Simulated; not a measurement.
**Simulated STM of Ni(100)-(2x1) missing row**

Aim: Tersoff-Hamann images and vacuum spectra of Ni(100)-(2x1) missing row.

Main program and level: unnamed code; plane-wave DFT, PBE, built-in PAW, in the first sound run; inputs show where later runs differ.

## 1. Set-up

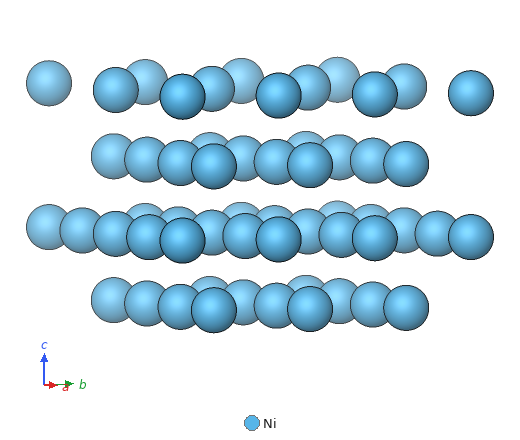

The cell as given, from the side, with the c axis up (nickel blue). 2×3×1 cells are drawn. Some periodic images of atoms are drawn too.

The cell holds 7 atoms: 7 Ni. Its edges and angles: a = 4.978 Å, b = 2.489 Å, c = 22.280 Å, α = 90.0°, β = 90.0°, γ = 90.0°. Vacuum lies along c.

## 2. Relaxation

The structure is relaxed first, because levels and dipoles at a surface follow the positions of the outer atoms.

Contents of input.yaml:

```yaml
crystal:
  lattice:
    - [4.9780317396, 0.0, 0.0]
    - [0.0, 2.4890158698, 0.0]
    - [0.0, 0.0, 22.28]
  atoms:
    - { symbol: Ni, position: [0.25, 0.5, 0.381508079], spin: 0.7 }
    - { symbol: Ni, position: [0.75, 0.5, 0.381508079], spin: 0.7 }
    - { symbol: Ni, position: [0.0, 0.0, 0.460502693], spin: 0.7 }
    - { symbol: Ni, position: [0.5, 0.0, 0.460502693], spin: 0.7 }
    - { symbol: Ni, position: [0.25, 0.5, 0.539497307], spin: 0.7 }
    - { symbol: Ni, position: [0.75, 0.5, 0.539497307], spin: 0.7 }
    - { symbol: Ni, position: [0.0, 0.0, 0.618491921], spin: 0.7 }
magnetization:
  spin_polarized: true
kpoints:
  mp_grid: { grid: [6, 11, 1] }
hamiltonian:
  xc: pbe
scf:
  occupations: { method: fermi_dirac, width: 0.1 }
  convergence: { dr2_threshold: 1.0e-08 }
efield:
  axis: 3
  dipole_correction: true
  ramp_position: 0.97
  ramp_width: 0.06
relax:
  f_tol: 0.015
  max_steps: 90
  constraints: [{ sites: [0, 1, 2, 3] }]
output:
  write_potential: true
  write_density: true
  volumetric_format: npy
```

On the command line:

```sh
dft run input.yaml --threads 4 --pin off --max-ram 6144MiB --backend cpu --events-out ev --progress --plain --runs-dir out
```

Numbers of over 12 decimals in the logs are rounded to 6 here.

The program printed:

```text
Engine: dft, aarch64-unknown-linux-gnu
Pseudopotentials: kind: paw
Pseudopotential: Ni, paw, valence charge 18, recommended cutoff 420 eV (normal), Ni.paw
Functional definition: PBE
  parameter kappa = 0.804
  parameter beta = 0.066725
  exchange = pbe_x(kappa = kappa, mu = beta*pi^2/3)
  correlation = pbe_c(beta = beta)
Crystal: 7 atoms, lattice volume = 276.058 Å³
Basis set: ecut = 420 eV, 5415 PW (Γ), exchange–correlation on 72×36×300 points (8 copies of the dense FFT grid, shifted against one another)
Bands: 79, of which v1, the nominal top of the filled ones, is band 63 counted from 1 (62 counted from 0)
Symmetry: 4 space group operations
k-points: 24 of 66
Non-local potential: Ni, projectors of the file, l = 0: 3, l = 1: 2, l = 2: 3, l = 3: 1
PAW form: soft (Blöchl's): semilocal exchange-correlation on the pseudo side does not see the compensation charge
PAW one-centre angular grid: Ni, 590 points (default); XC on 64 Gauss nodes
Initial density: superposition of atomic densities (neutral atoms: chi_scale 0, normalization atom)
Starting moments: Σ|m| = 4.9 μB on 7 of 7 sites
Initial wavefunctions: pseudopotential atomic-orbital guess
Functional: x = pbe(κ = 0.804, μ = 0.219515), c = pbe(β = 0.066725)
SCF iter   1: F=—  HF=-40867.328733 eV  |F-HF|=—  |Δ(HF+E_count)|=         —  Δρ=2.08e-2 (↑1.74e-2 ↓2.08e-2)  dr2=7.55e0  dr2_m=4.94e-1  M=5.300 μB ∫|m|=5.542 μB  β_m=1.00  ethr=3.10e-3  p=0.000 e·Å  D=3.34e-8 V/Å  ΔV_dip=-0.00 eV  dr2_dipole=7.50e-2  V_vac-E_F(+/−)=7.05/7.05 eV  ⟨swp⟩=11.0  Hψ=19516  notcnv=0  defer=99
Mixer restart at iter 1: flushing history
efield: sawtooth ramp at fractional position 0.9700 (set: `efield.ramp_position`, or a place that a band, a saddle search or an elastic batch's reference lends), width 0.0600; the density the first Hamiltonian is built on has a dipole p = 0.000 e·Å; the dipole correction subtracts the counter field D = 3.34e-8 V/Å, which shifts the + side's vacuum level by -0.00 eV against the − side's; the planar-averaged density in the ramp window peaks in size at 2.3e-5 e/Å³
preconditioner: auto → LDOS  [metal: Δε(μ)=0.005 eV  Ē_g=6.765 eV  σ=0.100 eV  W_gap=0.01  n_scr=46 (ndim 8)  ℏωp=18.7 eV  f_vac=0.634  D(μ)=15.41/eV (n_scr^D=160)]
spin=Collinear: LDOS preconditioning applied to the charge; magnetization (m = ρ↑ − ρ↓) channel mixes plain (no charge-response kernel on spin).
SCF iter   2: F=—  HF=-40868.726824 eV  |F-HF|=—  |Δ(HF+E_count)|=    1.40e0  Δρ=1.22e-2 (↑1.22e-2 ↓9.64e-3)  dr2=1.79e0  dr2_m=1.22e-2  M=5.265 μB ∫|m|=5.721 μB  β_m=0.35  ethr=3.10e-3  p=0.016 e·Å  D=1.05e-2 V/Å  ΔV_dip=-0.24 eV  dr2_dipole=3.38e-2  V_vac-E_F(+/−)=5.98/6.21 eV  ⟨swp⟩=3.0  Hψ=6514  notcnv=0  defer=168
density mixer auto → msr1: a metal under ldos (density of states about μ 3.94 of a free-electron gas's, 46 screened modes)
SCF iter   3: F=—  HF=-40871.759302 eV  |F-HF|=—  |Δ(HF+E_count)|=    3.03e0  Δρ=4.65e-3 (↑3.36e-3 ↓4.65e-3)  dr2=2.31e-1  dr2_m=4.42e-3  M=5.276 μB ∫|m|=5.824 μB  β_m=0.44  ethr=1.42e-3  p=0.025 e·Å  D=1.67e-2 V/Å  ΔV_dip=-0.37 eV  dr2_dipole=6.88e-3  V_vac-E_F(+/−)=5.26/5.63 eV  ⟨swp⟩=3.2  Hψ=6231  notcnv=0  defer=171
SCF iter   4: F=—  HF=-40873.600551 eV  |F-HF|=—  |Δ(HF+E_count)|=         —  Δρ=5.69e-3 (↑3.91e-3 ↓5.69e-3)  dr2=1.67e-1  dr2_m=6.45e-3  M=5.238 μB ∫|m|=5.874 μB  β_m=0.44  ethr=1.83e-4  p=0.032 e·Å  D=2.11e-2 V/Å  ΔV_dip=-0.47 eV  dr2_dipole=6.49e-4  V_vac-E_F(+/−)=4.77/5.24 eV  ⟨swp⟩=2.8  Hψ=6410  notcnv=0  defer=179
SCF iter   5: F=—  HF=-40874.142082 eV  |F-HF|=—  |Δ(HF+E_count)|=   5.42e-1  Δρ=4.06e-3 (↑1.23e-3 ↓4.06e-3)  dr2=4.97e-2  dr2_m=8.66e-3  M=5.113 μB ∫|m|=5.766 μB  β_m=0.72  ethr=1.32e-4  p=0.033 e·Å  D=2.16e-2 V/Å  ΔV_dip=-0.48 eV  dr2_dipole=2.95e-4  V_vac-E_F(+/−)=4.61/5.09 eV  ⟨swp⟩=2.1  Hψ=6053  notcnv=0  defer=185
SCF iter   6: F=—  HF=-40874.332433 eV  |F-HF|=—  |Δ(HF+E_count)|=   1.90e-1  Δρ=3.37e-3 (↑1.31e-3 ↓3.37e-3)  dr2=3.73e-2  dr2_m=3.63e-3  M=4.973 μB ∫|m|=5.632 μB  β_m=0.85  ethr=3.94e-5  p=0.034 e·Å  D=2.21e-2 V/Å  ΔV_dip=-0.49 eV  dr2_dipole=4.91e-4  V_vac-E_F(+/−)=4.46/4.95 eV  ⟨swp⟩=2.1  Hψ=6260  notcnv=0  defer=197
SCF iter   7: F=—  HF=-40874.332891 eV  |F-HF|=—  |Δ(HF+E_count)|=   4.59e-4  Δρ=1.34e-3 (↑1.34e-3 ↓1.31e-3)  dr2=1.30e-2  dr2_m=2.39e-4  M=4.966 μB ∫|m|=5.623 μB  β_m=0.66  ethr=2.96e-5  p=0.034 e·Å  D=2.24e-2 V/Å  ΔV_dip=-0.50 eV  dr2_dipole=2.17e-5  V_vac-E_F(+/−)=4.39/4.89 eV  ⟨swp⟩=2.3  Hψ=6680  notcnv=0  defer=205
SCF iter   8: F=—  HF=-40874.330037 eV  |F-HF|=—  |Δ(HF+E_count)|=   2.85e-3  Δρ=4.81e-4 (↑1.75e-4 ↓4.81e-4)  dr2=6.01e-4  dr2_m=2.12e-4  M=4.964 μB ∫|m|=5.620 μB  β_m=0.72  ethr=1.03e-5  p=0.035 e·Å  D=2.27e-2 V/Å  ΔV_dip=-0.50 eV  dr2_dipole=1.63e-5  V_vac-E_F(+/−)=4.40/4.90 eV  ⟨swp⟩=2.1  Hψ=5926  notcnv=0  defer=196
SCF iter   9: F=—  HF=-40874.330004 eV  |F-HF|=—  |Δ(HF+E_count)|=   3.32e-5  Δρ=2.09e-4 (↑1.61e-4 ↓2.09e-4)  dr2=5.35e-5  dr2_m=7.22e-5  M=4.963 μB ∫|m|=5.620 μB  β_m=0.86  ethr=4.77e-7  p=0.035 e·Å  D=2.32e-2 V/Å  ΔV_dip=-0.52 eV  dr2_dipole=2.16e-7  V_vac-E_F(+/−)=4.37/4.89 eV  ⟨swp⟩=3.0  Hψ=6107  notcnv=0  defer=197
SCF iter  10: F=—  HF=-40874.330054 eV  |F-HF|=—  |Δ(HF+E_count)|=   4.96e-5  Δρ=1.74e-4 (↑1.40e-4 ↓1.74e-4)  dr2=1.73e-4  dr2_m=2.95e-6  M=4.963 μB ∫|m|=5.620 μB  β_m=0.86  ethr=4.24e-8  p=0.035 e·Å  D=2.32e-2 V/Å  ΔV_dip=-0.52 eV  dr2_dipole=1.05e-5  V_vac-E_F(+/−)=4.36/4.88 eV  ⟨swp⟩=2.1  Hψ=6905  notcnv=0  defer=199
SCF iter  11: F=—  HF=-40874.330013 eV  |F-HF|=—  |Δ(HF+E_count)|=   4.06e-5  Δρ=6.10e-5 (↑5.75e-5 ↓6.10e-5)  dr2=2.45e-5  dr2_m=1.95e-7  M=4.962 μB ∫|m|=5.620 μB  β_m=0.68  ethr=4.24e-8  p=0.036 e·Å  D=2.34e-2 V/Å  ΔV_dip=-0.52 eV  dr2_dipole=3.42e-9  V_vac-E_F(+/−)=4.36/4.89 eV  ⟨swp⟩=2.0  Hψ=6769  notcnv=0  defer=198
SCF iter  12: F=—  HF=-40874.330008 eV  |F-HF|=—  |Δ(HF+E_count)|=   5.09e-6  Δρ=2.47e-5 (↑1.39e-5 ↓2.47e-5)  dr2=3.57e-6  dr2_m=2.88e-7  M=4.962 μB ∫|m|=5.620 μB  β_m=0.55  ethr=1.95e-8  p=0.036 e·Å  D=2.35e-2 V/Å  ΔV_dip=-0.52 eV  dr2_dipole=1.54e-7  V_vac-E_F(+/−)=4.36/4.88 eV  ⟨swp⟩=2.2  Hψ=6697  notcnv=0  defer=199
SCF iter  13: F=—  HF=-40874.330009 eV  |F-HF|=—  |Δ(HF+E_count)|=   6.92e-7  Δρ=6.66e-6 (↑2.85e-6 ↓6.66e-6)  dr2=1.06e-7  dr2_m=4.59e-8  M=4.963 μB ∫|m|=5.620 μB  β_m=0.71  ethr=2.83e-9  p=0.036 e·Å  D=2.35e-2 V/Å  ΔV_dip=-0.52 eV  dr2_dipole=1.69e-8  V_vac-E_F(+/−)=4.36/4.88 eV  ⟨swp⟩=2.6  Hψ=5748  notcnv=0  defer=199
[...]
SCF iter   4: F=—  HF=-40874.431386 eV  |F-HF|=—  |Δ(HF+E_count)|=   4.44e-5  Δρ=1.14e-4 (↑1.14e-4 ↓8.17e-5)  dr2=3.11e-5  dr2_m=7.49e-6  M=4.923 μB ∫|m|=5.568 μB  β_m=0.45  ethr=7.36e-8  p=0.031 e·Å  D=2.00e-2 V/Å  ΔV_dip=-0.45 eV  dr2_dipole=1.25e-10  V_vac-E_F(+/−)=4.44/4.89 eV  ⟨swp⟩=2.3  Hψ=5912  notcnv=0  defer=195
SCF iter   5: F=—  HF=-40874.431405 eV  |F-HF|=—  |Δ(HF+E_count)|=   1.95e-5  Δρ=4.08e-5 (↑4.08e-5 ↓3.67e-5)  dr2=4.62e-6  dr2_m=2.46e-6  M=4.922 μB ∫|m|=5.567 μB  β_m=0.64  ethr=2.47e-8  p=0.030 e·Å  D=2.00e-2 V/Å  ΔV_dip=-0.44 eV  dr2_dipole=1.95e-7  V_vac-E_F(+/−)=4.44/4.89 eV  ⟨swp⟩=2.0  Hψ=5418  notcnv=0  defer=195
SCF iter   6: F=—  HF=-40874.431411 eV  |F-HF|=—  |Δ(HF+E_count)|=   5.45e-6  Δρ=2.03e-5 (↑2.02e-5 ↓2.03e-5)  dr2=2.02e-6  dr2_m=5.98e-7  M=4.921 μB ∫|m|=5.566 μB  β_m=0.69  ethr=3.66e-9  p=0.030 e·Å  D=1.99e-2 V/Å  ΔV_dip=-0.44 eV  dr2_dipole=4.01e-7  V_vac-E_F(+/−)=4.45/4.89 eV  ⟨swp⟩=2.0  Hψ=5506  notcnv=0  defer=195
SCF iter   7: F=—  HF=-40874.431412 eV  |F-HF|=—  |Δ(HF+E_count)|=   1.12e-6  Δρ=1.05e-5 (↑9.47e-6 ↓1.05e-5)  dr2=5.51e-7  dr2_m=1.03e-7  M=4.921 μB ∫|m|=5.566 μB  β_m=0.67  ethr=1.60e-9  p=0.030 e·Å  D=1.98e-2 V/Å  ΔV_dip=-0.44 eV  dr2_dipole=1.20e-8  V_vac-E_F(+/−)=4.45/4.89 eV  ⟨swp⟩=2.0  Hψ=5614  notcnv=0  defer=195
SCF iter   8: F=—  HF=-40874.431412 eV  |F-HF|=—  |Δ(HF+E_count)|=   9.68e-8  Δρ=6.16e-6 (↑4.44e-6 ↓6.16e-6)  dr2=1.93e-7  dr2_m=2.12e-8  M=4.921 μB ∫|m|=5.565 μB  β_m=0.57  ethr=4.37e-10  p=0.030 e·Å  D=1.98e-2 V/Å  ΔV_dip=-0.44 eV  dr2_dipole=7.17e-9  V_vac-E_F(+/−)=4.45/4.89 eV  ⟨swp⟩=2.5  Hψ=6955  notcnv=0  defer=195
SCF iter   9: F=—  HF=-40874.431412 eV  |F-HF|=—  |Δ(HF+E_count)|=   1.75e-9  Δρ=2.04e-6 (↑2.04e-6 ↓2.01e-6)  dr2=1.84e-8  dr2_m=8.00e-9  M=4.921 μB ∫|m|=5.565 μB  β_m=0.70  ethr=1.54e-10  p=0.030 e·Å  D=1.98e-2 V/Å  ΔV_dip=-0.44 eV  dr2_dipole=6.98e-10  V_vac-E_F(+/−)=4.45/4.89 eV  ⟨swp⟩=2.1  Hψ=5824  notcnv=0  defer=195
SCF iter  10: F=—  HF=-40874.431412 eV  |F-HF|=—  |Δ(HF+E_count)|=   1.81e-8  Δρ=9.81e-7 (↑9.30e-7 ↓9.81e-7)  dr2=4.24e-9  dr2_m=7.23e-10  M=4.921 μB ∫|m|=5.565 μB  β_m=0.63  ethr=1.46e-11  p=0.030 e·Å  D=1.98e-2 V/Å  ΔV_dip=-0.44 eV  dr2_dipole=5.97e-13  V_vac-E_F(+/−)=4.45/4.89 eV  ⟨swp⟩=2.8  Hψ=6819  notcnv=0  defer=195
SCF iter  11: F=—  HF=-40874.431412 eV  |F-HF|=—  |Δ(HF+E_count)|=   1.04e-9  Δρ=2.97e-7 (↑2.70e-7 ↓2.97e-7)  dr2=9.88e-10  dr2_m=1.09e-10  M=4.921 μB ∫|m|=5.565 μB  β_m=0.62  ethr=3.37e-12  p=0.030 e·Å  D=1.98e-2 V/Å  ΔV_dip=-0.44 eV  dr2_dipole=2.90e-10  V_vac-E_F(+/−)=4.45/4.89 eV  ⟨swp⟩=2.0  Hψ=5737  notcnv=0  defer=195
SCF iter  12: F=—  HF=-40874.431412 eV  |F-HF|=—  |Δ(HF+E_count)|=   1.26e-9  Δρ=2.41e-7 (↑2.41e-7 ↓1.54e-7)  dr2=5.09e-10  dr2_m=7.14e-11  M=4.921 μB ∫|m|=5.565 μB  β_m=0.66  ethr=1.00e-12  p=0.030 e·Å  D=1.98e-2 V/Å  ΔV_dip=-0.44 eV  dr2_dipole=1.93e-10  V_vac-E_F(+/−)=4.45/4.89 eV  ⟨swp⟩=2.0  Hψ=5397  notcnv=0  defer=195
SCF iter  13: F=—  HF=-40874.431412 eV  |F-HF|=—  |Δ(HF+E_count)|=         —  Δρ=1.79e-7 (↑1.71e-7 ↓1.79e-7)  dr2=2.57e-10  dr2_m=5.57e-11  M=4.921 μB ∫|m|=5.565 μB  β_m=0.66  ethr=1.00e-12  p=0.030 e·Å  D=1.98e-2 V/Å  ΔV_dip=-0.44 eV  dr2_dipole=8.05e-11  V_vac-E_F(+/−)=4.45/4.89 eV  ⟨swp⟩=1.1  Hψ=3845  notcnv=0  defer=195
Mixer restart at iter 13: flushing history
SCF iter  14: F=-40874.431412 eV  HF=-40874.431412 eV  |F-HF|=8.95e-10  |Δ(HF+E_count)|=  8.37e-10  Δρ=4.78e-7 (↑1.68e-7 ↓4.78e-7)  dr2=1.50e-9  dr2_m=2.23e-10  M=4.921 μB ∫|m|=5.565 μB  ethr=1.00e-12  p=0.030 e·Å  D=1.98e-2 V/Å  ΔV_dip=-0.44 eV  dr2_dipole=3.41e-10  V_vac-E_F(+/−)=4.45/4.89 eV  ⟨swp⟩=6.0  Hψ=21668  notcnv=0
SCF 5 converged in 14 iterations: F = -40874.431412 eV  dr2 = 1.50e-9
relax step   5: F+E_penalty+E_count = -40874.43141182 eV  Δ(F+E_penalty+E_count) = -7.098e-4 eV  max|allowed force component| = 7.558e-3 eV/Å  Δτ_max = 0.0075 Å  (14 SCF iters, accepted)
NSCF: frozen V_eff on 24 k-points
the band table was solved once a step of the walk had ended and its energy, with any forces and stress, was formed, with the checks that follow a solve (20129 applications of the Hamiltonian). They found nothing against the state; the energy, forces and stress were not computed again (output.eigenvalues in the input reference)
WARN: The output density's exchange-correlation potential varies sharply where the density is thin. Do not read a vacuum level from v_tot or v_xc, or from such a field of the output density. On a cell that repeats whose density bears no net charge and no dipole along the vacuum's axis use v_es (v_loc + v_h of the components); under efield.dipole_correction with no amplitude use v_es + v_field, which holds any externa [...]
SCF converged after 14 iterations
Magnetization: 4.9208 μB (65.4604 up, 60.5396 down)
Absolute magnetization: 5.5702 μB (∫|ρ↑−ρ↓|, with the PAW one-centre terms)
Spin contamination: 0.0728 ħ² per cell (⟨S²⟩ above its minimum at these occupations)
Per-site moments (μB) at R_I (Å): [(0.758956, 1.026719), (0.758956, 1.026719), (0.732829, 1.026719), (0.638238, 1.018448), (0.742881, 0.979425), (0.742881, 0.979425), (0.797248, 0.979425)]
Free energy (F): -40874.431412 eV
Harris-Foulkes:  -40874.431412 eV  (|F-HF|=8.95e-10)
Internal energy: -40874.022976 eV  (E = F + TS)
E sigma→0 (E₀):  -40874.227194 eV
Entropy (-TS):   -0.408436 eV (-58.348 meV/atom)
Fermi energy:    1.689358 eV
Dipole field:    D = 0.019817 V/Å  (p = 0.030233 e·Å, saw-weighted, corrected)
Work function:   Φ+ = 4.4484 eV   Φ− = 4.8900 eV
Levels:          The Fermi level and band energies are counted from a zero that moves with the ramp; work functions are not
--- Per-component energies (eV) ---
  E_band       = -4038.036526
  E_kinetic    = 1969.853078
  E_local      = -250478.794071  (includes V_loc(G=0)·N_el)
  E_nonlocal   = 4465.604505
  E_hartree    = 122229.728494
  E_xc         = -585.754084
  E_vxc        = -754.592184  (∫ρ·V_xc dr)
  E_paw        = -11421.227269  (= ΣΔE_a)
  E_vpaw       = -3700.584490  (= ΣTr[D̂ρ^β])
  E_aug_tail   = 0.003637  (compensation charges beyond the density's cutoff)
  E_efield     = 0.000300  (sawtooth field / dipole correction)
  E_vefield    = 1.013861  (∫n·V_field dr)
  E_ewald      = 92946.562435
  E_smearing   = -0.408436  (= −TS)
  E_closure    = -0.000000  (closes the sum)
  Σ components = -40874.431412   (vs F -40874.431412, Δ=0.00e0)
--- Forces (eV/Å), atoms counted from 1 ---
  atom   1  Ni    -0.01672823     0.00000000     0.30901897
  atom   2  Ni     0.01672823     0.00000000     0.30901897
  atom   3  Ni     0.00000000     0.00000000    -0.34178530
  atom   4  Ni     0.00000000     0.00000000    -0.28578839
  atom   5  Ni     0.00203337     0.00000000     0.00099804
  atom   6  Ni    -0.00203337     0.00000000     0.00099804
  atom   7  Ni     0.00000000     0.00000000     0.00755818
  max |Σ_I F_I| component: 1.85e-5 eV/Å
--- Band table (eV; the first three rows and the last of 48) ---
  k-point 0 ↑: bands = [... 59 lower, 0.8067, 0.9321, 0.9548, 1.0811, 1.0868, 1.1351, 1.1523, 2.1768, ... 12 higher]
  k-point 1 ↑: bands = [... 59 lower, 0.8382, 0.8475, 0.9002, 0.9952, 1.0272, 1.0593, 1.1499, 2.6468, ... 12 higher]
  k-point 2 ↑: bands = [... 59 lower, 0.7366, 0.8330, 0.9520, 1.0089, 1.0850, 1.1831, 1.3854, 3.2772, ... 12 higher]
  k-point 23 ↓: bands = [... 59 lower, 1.8871, 1.9294, 1.9537, 1.9940, 3.1337, 3.2760, 4.1502, 4.7280, ... 12 higher]
--- Relaxed structure (5 steps of the walk, 4 accepted, 0 SCFs on fresh bases) ---
  F+E_penalty+E_count = -40874.43141182 eV   max|allowed force component| = 7.558e-3 eV/Å
  atoms:
    - { symbol: Ni, position: [0.25, 0.5, 0.381508079] }
    - { symbol: Ni, position: [0.750000, 0.5, 0.381508079] }
    - { symbol: Ni, position: [0.0, 0.0, 0.460503] }
    - { symbol: Ni, position: [0.5, 0.0, 0.460503] }
    - { symbol: Ni, position: [0.257871, 0.5, 0.539454] }
    - { symbol: Ni, position: [0.742129, 0.5, 0.539454] }
    - { symbol: Ni, position: [0.0, 0.0, 0.609577] }
```

The job ended after 2.7 min (4 threads of Arm Neoverse V2, shared host; peak memory 1.2 GiB; 11 min of CPU time).

The steps of the relaxation:

```csv
step,energy less that of the first step (eV),largest force component (eV/Å)
1,0.0000,0.9726
2,-0.0617,0.6130
3,-0.1007,0.0904
4,-0.1005,0.0649
5,-0.1014,0.0076
```

Relaxation step 4 was tried and not accepted.

Forces are held to the 4 operations that the run works with; a distortion that breaks them can't arise in this run.

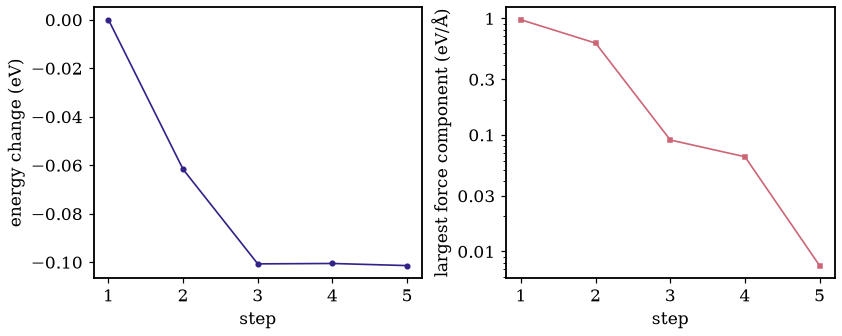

Energy and largest force along the relaxation.

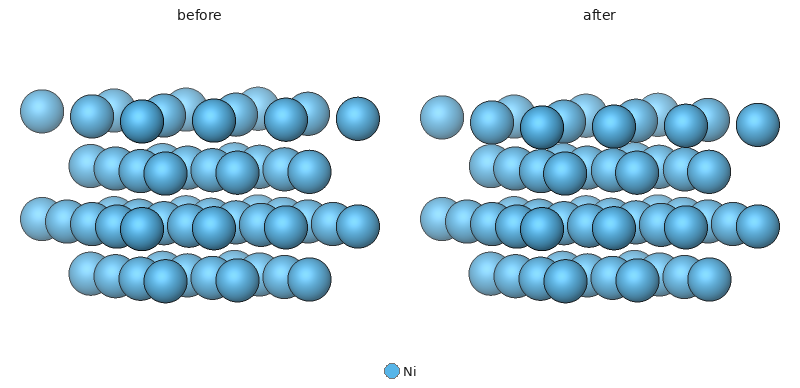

Before and after, at one scale.

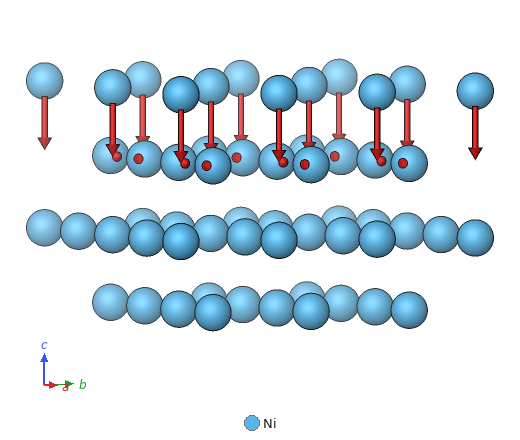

Displacements in the relaxation, exaggerated; the longest in the cell stands for 0.20 Å. 2×3×1 cells are drawn. Some periodic images of atoms are drawn too.

The atoms that moved most (Å):

```csv
atom,dx,dy,dz,length
Ni7,0.000,0.000,-0.199,0.199
Ni5,0.039,0.000,-0.001,0.039
Ni6,-0.039,0.000,-0.001,0.039
```

This step gave:

```
energy at zero smearing        : -40874.2272 eV
total moment                   : 4.921 μB
site moments                   : 0.7590, 0.7590, 0.7328, 0.6382, 0.7429, 0.7429, 0.7972 μB
work function, upper face      : 4.448 eV
work function, lower face      : 4.890 eV
dipole along the normal        : 0.03023 e·Å
step between the vacuum levels : -0.4415 eV
```

Site moment by atom:

```csv
atom,site moment (μB)
Ni1,0.759
Ni2,0.759
Ni3,0.733
Ni4,0.638
Ni5,0.743
Ni6,0.743
Ni7,0.797
```

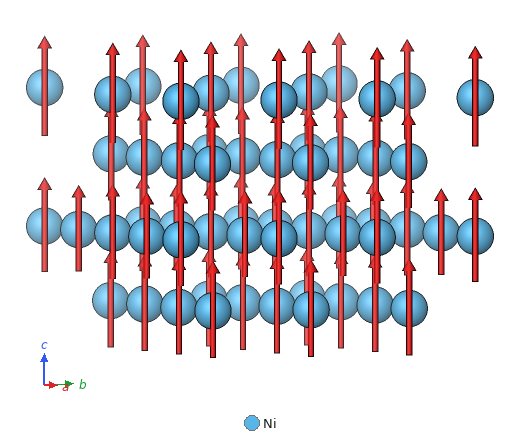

Site moment as arrows, the longest 0.797 μB. Up and down stand for the sign. Arrows give size and sign along the axis of quantisation, drawn up and down the page. 2×3×1 cells are drawn. Some periodic images of atoms are drawn too.

The relaxation took 5 steps and lowered the energy by 0.10 eV; the largest force on the free atoms ends at 0.0076 eV/Å.

The work function of the upper face is 4.45 eV.

[end of part 1 of 3]

[Logs are printed without paths, hosts, clocks, repeated set-up lines and the standing remarks that a program may print on its own settings, such as how far it seeks lower states.]

[Hosts, paths, dates, database ids (printed as entryN), source tags and the programs' standing remarks are cut or masked in the printed files.]
